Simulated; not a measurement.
# Which axis? Three views of GaSb

GaSb (space group P6₃/mmc, No. 194), with a = 3.964 Å and c = 7.009 Å. This is the relaxed structure, by r²SCAN.

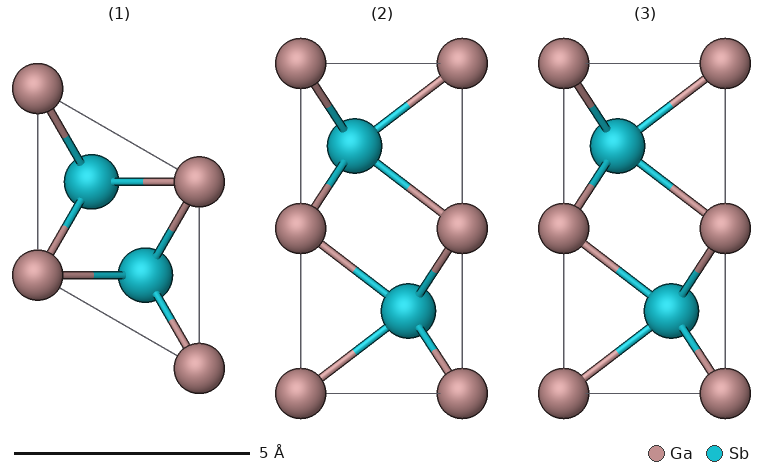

**Which panel looks down c?** Panel (1). Down c the outline of a hexagonal cell is a rhombus with angles of 60° and 120°, 3.96 Å on a side. The other two show rectangles of 3.43 by 7.01 Å, since a and b make an angle of 120° and so one of them is seen foreshortened.

Atoms that lie behind one another merge in such a view: the 14 balls drawn show at 8 places down a, 8 places down b and 6 places down c.

The structure was constructed for the calculation and doesn't come from an experiment.

Run time: 32 s on 4 threads of Arm Neoverse V2, shared host (cell relaxation, r2SCAN, GaSb, 4 atoms, k-mesh 12×12×6, cutoff 500 eV).
